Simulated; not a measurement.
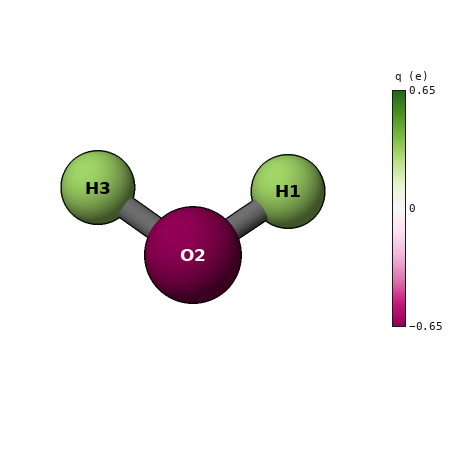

Atoms are coloured by their Mulliken charges. The geometry was computed by an optimisation with PBE0-D4/def2-TZVP. Properties computed with RKS PBE0-D4/def2-TZVP.

Give the Mulliken charges atom by atom.

| atom | value (e) |
| --- | --- |
| H1 | 0.32 |
| O2 | −0.65 |
| H3 | 0.32 |

Mulliken values depend strongly on the basis set and can even reverse the polarity of a bond.

Cost: the PBE0-D4/def2-TZVP relaxation behind this (3 atoms in its input) needed 0.55 s of wall time on 4 threads of Arm Neoverse V1. The host was shared, so the time is rough. The program was a development build.
